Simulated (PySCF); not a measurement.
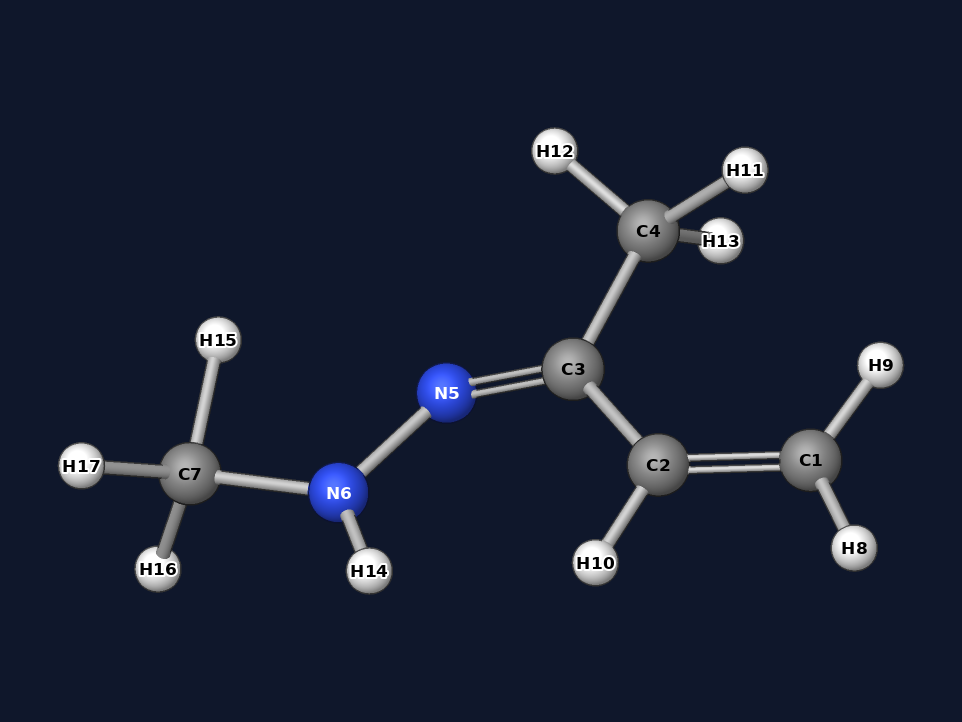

The questions are on isotropic NMR shieldings of the C atoms. Geometry: a distorted geometry made from a computed GFN2-xTB structure, not a minimum. Properties computed with GIAO PBE0/pcSseg-1 NMR shielding, non-relativistic, gas phase (PySCF 2.14.0).

Which C atom is the most shielded (lowest chemical shift)?

Answer. C4 (138.6 ppm).

Which C atom is the least shielded (highest chemical shift)?

Answer. C3 (37.7 ppm).

How wide is the range of C shifts?

Answer. 100.9 ppm.

Give the isotropic NMR shieldings of the C atoms atom by atom.

```tsv
atom	σ (ppm)
C1	62.1
C2	52.2
C3	37.7
C4	138.6
C7	110.8
```

Time and hardware: the PBE0/pcSseg-1 NMR shielding run behind this (17 atoms in its input) took 20 s of wall time on one thread (processor not recorded).
